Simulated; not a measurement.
# MoS2/WS2 (van der Waals superlattice) (P3m1): the gap up the ladder of methods

Aim: the gap of MoS2/WS2 (van der Waals superlattice) (P3m1) at several levels of theory on one structure, with the time that each takes.

Main program and level: unnamed code; density functionals, hybrids and G0W0, plane waves, PAW.

The structure was built from a prototype and need not be the compound's stable phase.

## (1) The starting structure

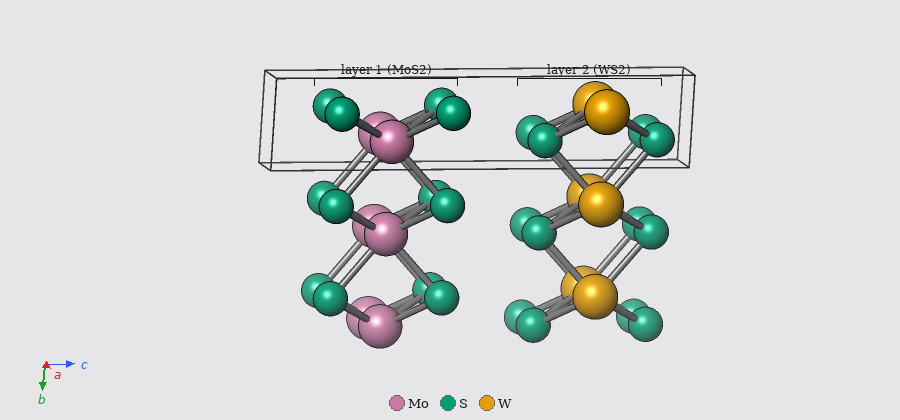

The cell as given, from the side, with the c axis across the page (molybdenum pink, sulfur teal, tungsten orange). 2×3×1 cells are drawn.

The structure was relaxed with PBEsol-D3(BJ). The runs that relaxed it are not among those shown. Spin-orbit coupling is left out unless a step names it.

The logs state that the PAW files were generated under PBE.

## (2) PBEsol on the 12×12×2 mesh

Levels along a band path and on the mesh show where this functional puts the band edges.

This step: DFT, PBEsol, plane waves, PAW; PAW set soft_1.

File input.yaml:

```yaml
crystal:
  lattice:
    - [3.1121120014, 0.0, 0.0]
    - [-1.5560560007, 2.6951680527, 0.0]
    - [0.0, 0.0, 11.7440162626]
  atoms:
    - { symbol: Mo, position: [0.3333333333, 0.6666666667, 0.2499747247] }
    - { symbol: S, position: [0.6666666667, 0.3333333333, 0.3829651741] }
    - { symbol: S, position: [0.6666666667, 0.3333333333, 0.1169856793] }
    - { symbol: W, position: [0.6666666667, 0.3333333333, 0.750025261] }
    - { symbol: S, position: [0.3333333333, 0.6666666667, 0.8840237041] }
    - { symbol: S, position: [0.3333333333, 0.6666666667, 0.6160254567] }
kpoints:
  mp_grid: { grid: [12, 12, 2] }
  band_path:
    path:
      - [[0.0, 0.0, 0.0], [0.5, 0.0, 0.0], [0.33333333, 0.33333333, 0.0], [0.0, 0.0, 0.0], [0.0, 0.0, 0.5], [0.5, 0.0, 0.5], [0.33333333, 0.33333333, 0.5], [0.0, 0.0, 0.5]]
      - [[0.5, 0.0, 0.5], [0.5, 0.0, 0.0]]
      - [[0.33333333, 0.33333333, 0.5], [0.33333333, 0.33333333, 0.0]]
    npoints: 10
hamiltonian:
  xc: pbesol
  pseudopotentials: { kind: paw, paw: { folder: soft_1 }, xc_functional: pbe }
scf:
  occupations: { method: fermi_dirac, width: 0.02 }
  n_extra_bands: 6
output:
  eigenvalues: true
  write_density: true
  write_potential: true
  elf: true
  volumetric_format: npy
```

On the command line:

```
$ dft run input.yaml --threads 3 --pin off --max-ram 92160MiB --backend cuda --events-out ev --progress --plain --runs-dir out --devices 1 --max-vram 13GiB
```

Numbers of over 12 decimals in the logs are rounded to 6 here.

Log:

```text
scf.n_extra_bands = 6 over 26 filled bands (N_el = 52.0): the run solves 32 bands
GPUs: using 1 of 1 available (devices: 1).
Engine: dft, x86_64-unknown-linux-gnu
Pseudopotentials: kind: paw
Pseudopotential: Mo, paw, valence charge 14, recommended cutoff 420 eV (normal), soft_1/Mo.paw
Pseudopotential: S, paw, valence charge 6, recommended cutoff 420 eV (normal), soft_1/S.paw
Pseudopotential: W, paw, valence charge 14, recommended cutoff 420 eV (normal), soft_1/W.paw
Functional definition: PBEsol
  exchange = pbesol_x
  correlation = pbesol_c
device memory: the entry about to start is reckoned to put 2.5 GiB on a device that reports 57.3 GiB free (of which the cap on the GPU budget leaves the run 13.0 GiB)
GPU FFT provider: cuFFT
GPU libraries: cuBLAS 13.8.2, cuFFT 12.4.0, cuSOLVER 12.3.4
Crystal: 6 atoms, lattice volume = 98.505 Å³
Basis set: ecut = 420 eV, 1899 PW (Γ)
Bands: 32, of which v1, the nominal top of the filled ones, is band 26 counted from 1 (25 counted from 0)
Symmetry: 6 space group operations
Space group: P3m1 (ITA 156), of the structure as read, at distance tolerance 4.6e-5 Å
k-points: 38 of 288 (time reversal used)
Non-local potential: Mo, projectors of the file, l = 0: 3, l = 1: 2, l = 2: 2, l = 3: 1
Non-local potential: S, projectors of the file, l = 0: 2, l = 1: 2, l = 2: 1
Non-local potential: W, projectors of the file, l = 0: 3, l = 1: 2, l = 2: 2, l = 3: 1
PAW form: soft (Blöchl's): semilocal exchange-correlation on the pseudo side does not see the compensation charge
PAW frozen core: Mo, regenerated for the run's functional, and the local potential with it (the file was generated under x = pbe(κ = 0.804, μ = 0.219515), c = pbe(β = 0.066725))
PAW frozen core: S, regenerated for the run's functional, and the local potential with it (the file was generated under x = pbe(κ = 0.804, μ = 0.219515), c = pbe(β = 0.066725))
PAW frozen core: W, regenerated for the run's functional, and the local potential with it (the file was generated under x = pbe(κ = 0.804, μ = 0.219515), c = pbe(β = 0.066725))
PAW one-centre angular grid: Mo, 590 points (default); XC on 64 Gauss nodes
PAW one-centre angular grid: S, 110 points (default); XC on 64 Gauss nodes
PAW one-centre angular grid: W, 590 points (default); XC on 64 Gauss nodes
Initial density: superposition of atomic densities (chi_scale 0.1, normalization cell), built separately for each of the 2 bonded fragments (scf.initial_density.interfragment_charge_transfer: auto; true builds it for the cell as a whole; a typed value also counts as a typed key of the start: scf.initial_density.chi_scale says what that changes, if anything)
Initial wavefunctions: pseudopotential atomic-orbital guess
GPU buffer pool allocated for 46080 grid points (all kernels)
GPU transforms: local potential and band sums: pruned to the plane-wave sphere, on 24×24×80
Functional: x = pbesol(κ = 0.804, μ = 0.123457), c = pbesol(β = 0.046)
SCF iter   1: F=—  HF=-18701.509448 eV  |F-HF|=—  |Δ(HF+E_count)|=         —  Δρ=5.27e-2  dr2=4.14e0  ethr=3.10e-3  ⟨swp⟩=9.9  Hψ=7094  notcnv=0
preconditioner: auto → Resta (q_TF=auto, 2.453 Å⁻¹)  ε∞=7.9  [insulator: Δε(μ)=0.498 eV  Ē_g=8.541 eV  σ=0.020 eV  W_gap=1.00  n_scr=26 (ndim 8)  ℏωp=22.4 eV  f_vac=0.000  D(μ)=0.00/eV (n_scr^D=0)  ε∞_Penn≈7.9]
SCF iter   2: F=—  HF=-18700.549083 eV  |F-HF|=—  |Δ(HF+E_count)|=   9.60e-1  Δρ=2.86e-2  dr2=1.21e0  ethr=3.10e-3  ⟨swp⟩=2.6  Hψ=2249  notcnv=0  defer=19
SCF iter   3: F=—  HF=-18700.200665 eV  |F-HF|=—  |Δ(HF+E_count)|=   3.48e-1  Δρ=5.09e-3  dr2=2.78e-2  ethr=2.32e-3  ⟨swp⟩=2.9  Hψ=2148  notcnv=0  defer=19
SCF iter   4: F=—  HF=-18700.197699 eV  |F-HF|=—  |Δ(HF+E_count)|=   2.97e-3  Δρ=1.41e-3  dr2=2.89e-3  ethr=5.35e-5  ⟨swp⟩=3.0  Hψ=2541  notcnv=0  defer=19
SCF iter   5: F=—  HF=-18700.197663 eV  |F-HF|=—  |Δ(HF+E_count)|=   3.62e-5  Δρ=3.89e-4  dr2=1.97e-4  ethr=5.56e-6  ⟨swp⟩=2.0  Hψ=2093  notcnv=0  defer=19
SCF iter   6: F=—  HF=-18700.197802 eV  |F-HF|=—  |Δ(HF+E_count)|=   1.40e-4  Δρ=8.96e-5  dr2=1.19e-5  ethr=3.79e-7  ⟨swp⟩=2.0  Hψ=1733  notcnv=0  defer=19
SCF iter   7: F=—  HF=-18700.197843 eV  |F-HF|=—  |Δ(HF+E_count)|=   4.08e-5  Δρ=1.94e-5  dr2=4.01e-7  ethr=2.29e-8  ⟨swp⟩=2.0  Hψ=1864  notcnv=0  defer=19
SCF iter   8: F=-18700.197844 eV  HF=-18700.197844 eV  |F-HF|=8.78e-9  |Δ(HF+E_count)|=   3.34e-7  Δρ=3.72e-6  dr2=2.08e-8  ethr=1.92e-10  ⟨swp⟩=7.8  Hψ=4249  notcnv=0
SCF 1 converged in 8 iterations: F = -18700.197844 eV  dr2 = 2.08e-8
[...]
device memory: the entry about to start is reckoned to put 1.7 GiB on a device that reports 57.3 GiB free (of which the cap on the GPU budget leaves the run 13.0 GiB)
NSCF: frozen V_eff on 93 k-points
SCF converged after 8 iterations
Free energy (F): -18700.197844 eV
Harris-Foulkes:  -18700.197844 eV  (|F-HF|=8.78e-9)
Internal energy: -18700.197844 eV  (E = F + TS)
E sigma→0 (E₀):  -18700.197844 eV
Fermi energy:    13.011720 eV
--- Per-component energies (eV) ---
  E_band       = -280.239106
  E_kinetic    = 1274.547957
  E_local      = -3266.649055  (includes V_loc(G=0)·N_el)
  E_nonlocal   = 266.341560
  E_hartree    = 1297.551567
  E_xc         = -796.997049
  E_vxc        = -785.813567  (∫ρ·V_xc dr)
  E_paw        = -13974.633042  (= ΣΔE_a)
  E_vpaw       = -363.774291  (= ΣTr[D̂ρ^β])
  E_aug_tail   = 0.000194  (compensation charges beyond the density's cutoff)
  E_ewald      = -3501.038931
  E_core_change = 0.678955  (= ΣΔE_core)
  E_smearing   = -0.000000  (= −TS)
  E_closure    = -0.000000  (closes the sum)
  Σ components = -18700.197844   (vs F -18700.197844, Δ=0.00e0)
--- Band table (eV; the first three rows and the last of 38) ---
  k-point 0: bands = [... 22 lower, 10.4824, 11.1327, 11.6211, 12.7354, 14.7281, 14.7281, 14.8838, 14.8838, ... 2 higher]
  k-point 1: bands = [... 22 lower, 10.4630, 10.4630, 12.3804, 12.5114, 14.7111, 14.7111, 14.9239, 14.9239, ... 2 higher]
  k-point 2: bands = [... 22 lower, 10.4776, 11.1637, 11.6955, 12.4447, 14.6142, 14.7415, 14.7569, 14.9147, ... 2 higher]
  k-point 37: bands = [... 22 lower, 9.4684, 9.4726, 11.7500, 11.9189, 13.7116, 14.0680, 14.6818, 15.0380, ... 2 higher]
```

Elapsed: 8.4 s, on 1 × NVIDIA H100 80GB HBM3 (shared by 6 runs) with 3 threads of AMD EPYC 7R13 (Zen 3), shared host; peak memory 0.95 GiB.

Numbers from this step:

| Item | Value |
| --- | --- |
| filled bands | 26 |
| gap | 0.5885 eV |
| valence top at | Γ |
| conduction bottom at | k = (0.167, 0.167, 0.000) |
| least direct gap | 1.657 eV |

Over mesh and path the gap is 0.589 eV, from k = Γ to k = (0.167, 0.167, 0.000). The least direct gap found is 1.657 eV, at k = (0.333, 0.333, 0.000).

## (3) PBEsol+SOC on the 12×12×2 mesh

This run has two-component orbitals with spin-orbit coupling.

This step: DFT, PBEsol with spin-orbit coupling, plane waves, PAW; PAW set soft_1.

File input.yaml:

```yaml
crystal:
  lattice:
    - [3.1121120014, 0.0, 0.0]
    - [-1.5560560007, 2.6951680527, 0.0]
    - [0.0, 0.0, 11.7440162626]
  atoms:
    - { symbol: Mo, position: [0.3333333333, 0.6666666667, 0.2499747247] }
    - { symbol: S, position: [0.6666666667, 0.3333333333, 0.3829651741] }
    - { symbol: S, position: [0.6666666667, 0.3333333333, 0.1169856793] }
    - { symbol: W, position: [0.6666666667, 0.3333333333, 0.750025261] }
    - { symbol: S, position: [0.3333333333, 0.6666666667, 0.8840237041] }
    - { symbol: S, position: [0.3333333333, 0.6666666667, 0.6160254567] }
kpoints:
  mp_grid: { grid: [12, 12, 2] }
  band_path:
    path:
      - [0.0, 0.0, 0.0]
      - [0.5, 0.0, 0.0]
      - [0.33333333, 0.33333333, 0.0]
      - [0.0, 0.0, 0.5]
      - [0.5, 0.0, 0.5]
      - [0.33333333, 0.33333333, 0.5]
      - [0.1666666667, 0.1666666667, 0.0]
    npoints: 1
hamiltonian:
  xc: pbesol
  pseudopotentials: { kind: paw_fr, paw: { folder: soft_1 }, xc_functional: pbe }
scf:
  occupations: { method: fermi_dirac, width: 0.02 }
  n_extra_bands: 12
magnetization:
  noncollinear: true
  spin_orbit: true
output:
  eigenvalues: true
```

Log:

```text
[...]
GPUs: using 1 of 1 available (devices: 1).
[...]
non-collinear run that drives no moment, with spin-orbit: no starting moment large enough to seed its density (crystal.atoms[].spin), no starting occupations that ask for one, no magnetisation constraint and no magnetic field, so the semilocal B_xc is pinned to zero
[...]
GPU FFT provider: cuFFT
GPU libraries: cuBLAS 13.8.2, cuFFT 12.4.0, cuSOLVER 12.3.4
Crystal: 6 atoms, lattice volume = 98.505 Å³
Basis set: ecut = 420 eV, 1899 PW (Γ)
Bands: 64, of which v1, the nominal top of the filled ones, is band 52 counted from 1 (51 counted from 0)
Symmetry: 6 space group operations + 6 with time reversal
[...]
k-points: 38 of 288 (time reversal used)
Projection manifold: j_resolved (fully-relativistic pseudo-atomic orbitals)
[...]
GPU buffer pool allocated for 46080 grid points (all kernels)
[...]
site 1: m = (+0.0000, +0.0000, +0.0000) μB, |m| = 0.0000 μB  (R = 0.98 Å)
  site 2: m = (+0.0000, +0.0000, +0.0000) μB, |m| = 0.0000 μB  (R = 0.98 Å)
  site 3: m = (+0.0000, +0.0000, +0.0000) μB, |m| = 0.0000 μB  (R = 0.99 Å)
  site 4: m = (+0.0000, +0.0000, +0.0000) μB, |m| = 0.0000 μB  (R = 0.99 Å)
  site 5: m = (+0.0000, +0.0000, +0.0000) μB, |m| = 0.0000 μB  (R = 0.99 Å)
Free energy (F): -18725.490132 eV
[...]
Internal energy: -18725.490132 eV  (E = F + TS)
E sigma→0 (E₀):  -18725.490132 eV
Fermi energy:    13.009079 eV
[...]
--- Band table (eV; the first three rows and the last of 38) ---
  k-point 0: bands = [... 48 lower, 11.6154, 11.6154, 12.7489, 12.7489, 14.6863, 14.6863, 14.7603, 14.7603, ... 8 higher]
  k-point 1: bands = [... 48 lower, 12.3818, 12.3818, 12.5296, 12.5296, 14.6734, 14.6734, 14.7457, 14.7457, ... 8 higher]
  k-point 2: bands = [... 48 lower, 11.6906, 11.6907, 12.4573, 12.4573, 14.6059, 14.6059, 14.7172, 14.7173, ... 8 higher]
  k-point 37: bands = [... 48 lower, 11.6815, 11.7315, 11.8224, 12.1173, 13.7085, 13.7115, 14.0107, 14.0625, ... 8 higher]
[key lines of the parts left out:]
SCF converged after 9 iterations
Magnetization: |M| = 0.0000 μB,  M = (+0.0000, +0.0000, +0.0000) μB
```

Run time: 9.5 s. Hardware: 1 × NVIDIA H100 80GB HBM3 (shared by 6 runs) with 3 threads; peak memory 0.98 GiB; 17 s of CPU time.

This step gave:

```
gap                  : 0.5437 eV
valence top at       : Γ
conduction bottom at : k = (0.167, 0.167, 0.000)
least direct gap     : 1.482 eV
```

Over mesh and listed points the gap is 0.544 eV, from k = Γ to k = (0.167, 0.167, 0.000). The least direct gap found is 1.482 eV, at k = (0.333, 0.333, 0.000). PBEsol+SOC against PBEsol: 0.544 − 0.589 = −0.045 eV, with the same mesh, set of files (read in its fully relativistic form for the spin-orbit run) and cutoff, and both edges at the same k points. The spin-orbit run sees mesh and listed points alone, so its gap is an upper bound: the coupling can move an edge off these points, the more so as this crystal has no centre of inversion, and the change over the zone, its sign included where it is small, is not known.

## (4) HSE06 on the 6×6×2 mesh

HSE06 mixes in a quarter of exact exchange at short range.

This step: DFT, HSE06, plane waves, PAW; PAW set soft_1.

input.yaml: that of step 3 with these lines changed.

```diff
@@ -13,3 +13,3 @@
 kpoints:
-  mp_grid: { grid: [12, 12, 2] }
+  mp_grid: { grid: [6, 6, 2] }
   band_path:
@@ -25,10 +25,7 @@
 hamiltonian:
-  xc: pbesol
-  pseudopotentials: { kind: paw_fr, paw: { folder: soft_1 }, xc_functional: pbe }
+  xc: hse06
+  pseudopotentials: { kind: paw, paw: { folder: soft_1 } }
 scf:
-  occupations: { method: fermi_dirac, width: 0.02 }
-  n_extra_bands: 12
-magnetization:
-  noncollinear: true
-  spin_orbit: true
+  occupations: { method: fixed }
+  n_extra_bands: 6
 output:
```

Log:

```text
[...]
GPUs: using 1 of 1 available (devices: 1).
[...]
davidson cushion auto → on  (no smearing: the cushion is to keep the highest requested band from converging to the state above it; pin scf.eigensolver.cushion to override)
[...]
GPU FFT provider: cuFFT
GPU libraries: cuBLAS 13.8.2, cuFFT 12.4.0, cuSOLVER 12.3.4
Crystal: 6 atoms, lattice volume = 98.505 Å³
Basis set: ecut = 420 eV, 1899 PW (Γ)
[...]
Fermi energy:    12.509026 eV
[...]
--- Band table (eV; the first three rows and the last of 14) ---
  k-point 0: bands = [... 22 lower, 10.0180, 10.7879, 11.1241, 12.5090, 15.1803, 15.1803, 15.2946, 15.2946, ... 2 higher]
  k-point 1: bands = [... 22 lower, 9.9944, 9.9944, 12.0644, 12.2539, 15.1584, 15.1584, 15.3625, 15.3625, ... 2 higher]
  k-point 2: bands = [... 22 lower, 9.8044, 10.7986, 10.9380, 11.3937, 14.5124, 14.8139, 15.0605, 15.2916, ... 2 higher]
  k-point 13: bands = [... 22 lower, 8.7627, 8.7644, 11.4803, 11.6857, 13.9315, 14.3624, 15.1997, 15.5981, ... 2 higher]
[key lines of the parts left out:]
Free energy (F): -18960.083338 eV
```

The job ended after 18 s (1 × NVIDIA H100 80GB HBM3 (shared by 6 runs) with 3 threads; peak memory 1.4 GiB; 31 s of CPU time).

Numbers from this step:

```
gap                     : 1.137 eV
valence top at          : Γ
conduction bottom at    : k = (0.167, 0.167, 0.000)
least direct gap        : 2.120 eV
exact-exchange fraction : 0.25
```

Over mesh and listed points the gap is 1.137 eV, from k = Γ to k = (0.167, 0.167, 0.000). The least direct gap found is 2.120 eV, at k = (0.333, 0.333, 0.000). HSE06 against PBEsol: 1.137 − 0.589 = +0.548 eV. The runs also differ in mesh (12×12×2 and 6×6×2), so how much of this comes from the functional alone is not known.

## (5) G0W0@PBEsol, 9×9×2 mesh, 410 empty bands, screening to 150 eV, PAW set soft_1 files

G0W0 replaces the xc potential by a self-energy built once from the orbitals of the start. Levels are corrected in the window of bands that the input names, at points of the mesh.

This step: G0W0 on PBEsol, plane waves, PAW; PAW set soft_1.

File input.yaml:

```yaml
crystal:
  lattice:
    - [3.1121120014, 0.0, 0.0]
    - [-1.5560560007, 2.6951680527, 0.0]
    - [0.0, 0.0, 11.7440162626]
  atoms:
    - { symbol: Mo, position: [0.3333333333, 0.6666666667, 0.2499747247] }
    - { symbol: S, position: [0.6666666667, 0.3333333333, 0.3829651741] }
    - { symbol: S, position: [0.6666666667, 0.3333333333, 0.1169856793] }
    - { symbol: W, position: [0.6666666667, 0.3333333333, 0.750025261] }
    - { symbol: S, position: [0.3333333333, 0.6666666667, 0.8840237041] }
    - { symbol: S, position: [0.3333333333, 0.6666666667, 0.6160254567] }
kpoints:
  mp_grid: { grid: [9, 9, 2] }
hamiltonian:
  xc: pbesol
  pseudopotentials: { kind: paw, paw: { folder: soft_1 }, xc_functional: pbe }
scf:
  occupations: { method: fixed }
gw:
  n_empty_bands: 410
  ecut_chi: 150.0
  qp_bands: [v2, c2]
  qp_kpoints: band_edges
  screening: { model: contour_deformation }
```

Log:

```text
GPUs: using 1 of 1 available (devices: 1).
[...]
GPU FFT provider: cuFFT
GPU libraries: cuBLAS 13.8.2, cuFFT 12.4.0, cuSOLVER 12.3.4
Crystal: 6 atoms, lattice volume = 98.505 Å³
Basis set: ecut = 420 eV, 1899 PW (Γ)
Bands: 32, of which v1, the nominal top of the filled ones, is band 26 counted from 1 (25 counted from 0)
Symmetry: 6 space group operations
[...]
k-points: 24 of 162 (time reversal used)
[...]
1    28     14.7111   -13.7394    -4.3796   -18.4557  0.7491    15.0497    15.0478  root
[...]
23    25     11.7501   -19.0722     0.3795   -18.7308  0.7490    11.7883    11.7883  root
    23    26     11.9189   -18.6237     0.4170   -18.0702  0.7657    11.7822    11.7825  root
    23    27     13.7116   -16.1855    -4.0391   -20.6793  0.7436    14.1690    14.1662  root
    23    28     14.0679   -15.8661    -3.9609   -20.1476  0.7641    14.3898    14.3885  root
[key lines of the parts left out:]
SCF converged after 9 iterations
Free energy (F): -18700.197644 eV
Fermi energy:    12.735333 eV
```

Elapsed: 1.7 min, on 1 × NVIDIA H100 80GB HBM3 (shared by 6 runs) with 3 threads; peak memory 2.3 GiB.

Numbers from this step:

| Quantity | Value |
| --- | --- |
| bands summed | 436 |
| RPA ε∞ on this mesh (eigenvalues) | 8.195, 14.83, 14.83 |
| plane waves in the screening matrix | 401 |
| G0W0 gap over the corrected points | 1.113 eV |
| k of the valence top | 0, 0, 0 |
| k of the conduction bottom | 0.1111, 0.2222, 0 |
| starting gap on the mesh | 0.6969 eV |
| Z at the valence top | 0.7558 |
| Z at the conduction bottom | 0.7626 |
| least direct G0W0 gap over the corrected points | 2.199 eV |

Over 16 of 24 irreducible mesh points the G0W0 gap is 1.113 eV, from k = Γ to k = (0.111, 0.222, 0.000). The PBEsol gap of this run on the mesh is 0.697 eV. The two states that bound the G0W0 gap lie that far apart at the start, so the correction of the gap is 1.113 − 0.697 = +0.416 eV.

[end of part 1 of 2]

[Paths, hosts, dates, memory and timing lines, banners, echoed tables and standing remarks are left out of the program output.]

[Logs are printed without paths, hosts, clocks, repeated set-up lines and the standing remarks that a program may print on its own settings, such as how far it seeks lower states.]

[Runs of the session that timed out or met a known fault of the program may be left out.]

[Cells called generated may have been cut or substituted from an entry of the Crystallography Open Database or the Materials Project.]

[Hosts, paths, dates, database ids (printed as entryN), source tags and the programs' standing remarks are cut or masked in the printed files.]

[Where an RPA ε∞ is given, it is that of the G0W0 mesh and is not shown converged in it. Names of k-points follow the symmetry that the program found, which can be lower than the space group named. Band edges on a path are those of the sampled points; other points can move an edge, and change direct to indirect where valleys lie close.]

[Hybrid gaps are those of their k-mesh and are not shown converged in it.]
